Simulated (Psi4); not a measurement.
**Energy and gradient calculation of TiF₄ (charge +1)**

TiF₄, charge +1, multiplicity 2, computed with SVWN5/def2-SVP, UKS (Psi4 1.11).

The run did not end well. The geometry is that of the parent species in another charge or spin state. The geometry comes from this level: PBE0-D4/def2-TZVP.

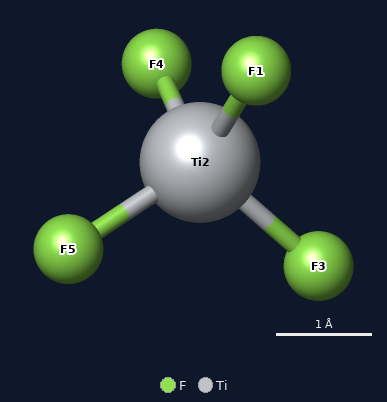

The structure as given in the input (ball-and-stick view, seen at a tilt; atoms are numbered from 1 in the order of the input). Sticks mark near contacts.

**What the run reported**

- outcome: not converged
- hardware: 1 thread of Intel Xeon (Granite Rapids), 64 GiB of memory available, shared host
- wall time: 59 s
- peak memory: 0.47 GiB

**Diagnosis**

The run did not converge: “Could not converge SCF iterations in 150 iterations.” Its last values are not results. Further notes kept with the run: occupations held by overlap or a lasting level shift; may not be the lowest state.

**Input file (job.in)**
```
memory 2200 MB

molecule {
  1 2
  F      0.175050    -0.756690     1.556510
  Ti    -0.000010     0.000040     0.000020
  F     -1.250130     1.207040     0.079520
  F     -0.427660    -1.200750    -1.183680
  F      1.502740     0.750380    -0.452370
  symmetry c1
  no_reorient
  no_com
}

set basis def2-SVP
set reference uks
set puream true
set e_convergence 1e-09
set d_convergence 1e-06
set scf_type pk
set dft_radial_points 99
set dft_spherical_points 590
set maxiter 150
set level_shift 0.3
set level_shift_cutoff 1e-09

e_tot, wfn = gradient('scf', dft_functional={"name": "SVWN5", "x_functionals": {"LDA_X": {}}, "c_functionals": {"LDA_C_VWN": {}}}, return_wfn=True)
oeprop(wfn, 'MULLIKEN_CHARGES', 'QUADRUPOLE', 'MAYER_INDICES', title='SCF')
```

Launched with:
```bash
psi4 -n 1 job.in job.out
```

**Output**
```
Psi4 1.11 release

gradient() will perform analytic gradient computation.

   => Loading Basis Set <=

    Name: DEF2-SVP
    Role: ORBITAL
    Keyword: BASIS

         ---------------------------------------------------------
                                   SCF
                              UKS Reference
                        1 Threads,   2098 MiB Core
         ---------------------------------------------------------

  ==> Geometry <==

    Molecular point group: c1
    Full point group: C1

    Geometry (in Angstrom), charge = 1, multiplicity = 2:

       Center              X                  Y                   Z               Mass
    ------------   -----------------  -----------------  -----------------  -----------------
         F            0.175050000000    -0.756690000000     1.556510000000    18.998403162730
         TI          -0.000010000000     0.000040000000     0.000020000000    47.947941980000
         F           -1.250130000000     1.207040000000     0.079520000000    18.998403162730
         F           -0.427660000000    -1.200750000000    -1.183680000000    18.998403162730
         F            1.502740000000     0.750380000000    -0.452370000000    18.998403162730

  Running in c1 symmetry.

  Rotational constants: A =      0.10997  B =      0.10996  C =      0.10996 [cm^-1]
  Rotational constants: A =   3296.91328  B =   3296.57863  C =   3296.41101 [MHz]
  Nuclear repulsion =  331.469148447918315

  Charge       = 1
  Multiplicity = 2
  Electrons    = 57
  Nalpha       = 29
  Nbeta        = 28

  ==> Algorithm <==

  SCF Algorithm Type is PK.
  DIIS enabled.
  MOM disabled.
  Fractional occupation disabled.
  Guess Type is SAD.
  Energy threshold   = 1.00e-09
  Density threshold  = 1.00e-06
  Integral threshold = 1.00e-12

  ==> Primary Basis <==

  Basis Set: DEF2-SVP
    Blend: DEF2-SVP
    Number of shells: 35
    Number of basis functions: 87
    Number of Cartesian functions: 96
    Spherical Harmonics?: true
    Max angular momentum: 3

  ==> DFT Potential <==

   => LibXC <=

    Version 7.1.2

   => Composite Functional: SVWN5 <=

    Slater exchange
    Vosko, Wilk & Nusair (VWN5)

    Deriv               =              1
    GGA                 =          FALSE
    Meta                =          FALSE

    Exchange Hybrid     =          FALSE
    MP2 Hybrid          =          FALSE

   => Exchange Functionals <=

    1.0000         XC_LDA_X

   => Correlation Functionals <=

    1.0000     XC_LDA_C_VWN

   => LibXC Density Thresholds  <==

    XC_LDA_C_VWN:  1.00E-15
    XC_LDA_X:  1.00E-15

   => Molecular Quadrature <=

    Radial Scheme          =       TREUTLER
    Pruning Scheme         =           NONE
    Nuclear Scheme         =       TREUTLER

    Blocking Scheme        =         OCTREE
    BS radius alpha        =              1
    Pruning alpha          =              1
    Radial Points          =             99
    Spherical Points       =            590
    Total Points           =         283461
    Total Blocks           =           2164
    Max Points             =            256
    Max Functions          =             84
    Weights Tolerance      =       1.00E-15

  ==> Integral Setup <==

  Using in-core PK algorithm.
   Calculation information:
      Number of atoms:                   5
      Number of AO shells:              35
      Number of primitives:             77
      Number of atomic orbitals:        96
      Number of basis functions:        87

      Integral cutoff                 1.00e-12
      Number of threads:                 1

  Performing in-core PK
  Using 14657412 doubles for integral storage.
  We computed 163575 shell quartets total.
  Whereas there are 198765 unique shell quartets.

  ==> DiskJK: Disk-Based J/K Matrices <==

    J tasked:                  Yes
    K tasked:                   No
    wK tasked:                  No
    Memory [MiB]:             1453
    Schwarz Cutoff:          1E-12

  Cached 100.0% of DFT collocation blocks in 0.118 [GiB].

  Minimum eigenvalue in the overlap matrix is 3.3963304634E-02.
  Reciprocal condition number of the overlap matrix is 1.1006535529E-02.
    Using symmetric orthogonalization.

  ==> Pre-Iterations <==

  SCF Guess: Superposition of Atomic Densities via on-the-fly atomic UHF (no occupation information).

   -------------------------
    Irrep   Nso     Nmo
   -------------------------
     A         87      87
   -------------------------
    Total      87      87
   -------------------------

  ==> Iterations <==

                        Total Energy        Delta E     RMS |[F,P]|

   @UKS iter SAD: -1243.16967666053938   -1.24317e+03   0.00000e+00
   @UKS iter   1: -1243.42809668505561   -2.58420e-01   8.50912e-03 ADIIS/DIIS/SHIFT
   @UKS iter   2: -1240.52224069391445    2.90586e+00   3.86371e-02 ADIIS/DIIS/SHIFT
   @UKS iter   3: -1242.29195111375657   -1.76971e+00   2.42965e-02 ADIIS/DIIS/SHIFT
   @UKS iter   4: -1243.20592530258978   -9.13974e-01   1.33752e-02 ADIIS/DIIS/SHIFT
   @UKS iter   5: -1243.54522422785294   -3.39299e-01   6.54515e-03 ADIIS/DIIS/SHIFT
   @UKS iter   6: -1243.64600147078909   -1.00777e-01   2.78435e-03 ADIIS/DIIS/SHIFT
   @UKS iter   7: -1243.66894663367293   -2.29452e-02   9.35588e-04 ADIIS/DIIS/SHIFT
   @UKS iter   8: -1243.67251840335621   -3.57177e-03   2.80540e-04 ADIIS/DIIS/SHIFT
   @UKS iter   9: -1243.67302941454886   -5.11011e-04   1.38022e-04 ADIIS/DIIS/SHIFT
[... 131 lines of further cycles ...]
   @UKS iter 141: -1243.67420562254961   -2.48457e-06   2.31057e-05 DIIS/SHIFT
   @UKS iter 142: -1243.67420570144168   -7.88921e-08   3.98456e-05 DIIS/SHIFT
   @UKS iter 143: -1243.67420943224465   -3.73080e-06   3.67215e-05 DIIS/SHIFT
   @UKS iter 144: -1243.67421479123550   -5.35899e-06   2.71819e-05 DIIS/SHIFT
   @UKS iter 145: -1243.67421988728984   -5.09605e-06   1.77589e-05 DIIS/SHIFT
   @UKS iter 146: -1243.67422406645051   -4.17916e-06   1.22201e-05 DIIS/SHIFT
   @UKS iter 147: -1243.67422711660947   -3.05016e-06   1.56752e-05 DIIS/SHIFT
   @UKS iter 148: -1243.67422952298693   -2.40638e-06   2.15717e-05 DIIS/SHIFT
   @UKS iter 149: -1243.67423021764944   -6.94663e-07   3.43367e-05 DIIS/SHIFT
   @UKS iter 150: -1243.67423487022893   -4.65258e-06   2.32475e-05 DIIS/SHIFT

PsiException: Could not converge SCF iterations in 150 iterations.

  Failed to converge.

psi4.driver.p4util.exceptions.SCFConvergenceError: Could not converge SCF iterations in 150 iterations.

Printing out the relevant lines from the Psithon --> Python processed input file:
    core.set_global_option("DFT_RADIAL_POINTS", 99)
    core.set_global_option("DFT_SPHERICAL_POINTS", 590)
    core.set_global_option("MAXITER", 150)
    core.set_global_option("LEVEL_SHIFT", 0.3)
    core.set_global_option("LEVEL_SHIFT_CUTOFF", 1e-09)
--> e_tot, wfn = gradient('scf', dft_functional={"name": "SVWN5", "x_functionals": {"LDA_X": {}}, "c_functionals": {"LDA_C_VWN": {}}}, return_wfn=True)
    oeprop(wfn, 'MULLIKEN_CHARGES', 'QUADRUPOLE', 'MAYER_INDICES', title='SCF')

!-------------------------------------------------------!
!                                                       !
!  Could not converge SCF iterations in 150 iterations. !
!                                                       !
!-------------------------------------------------------!

    Psi4 run time: 0:00:58.08
```
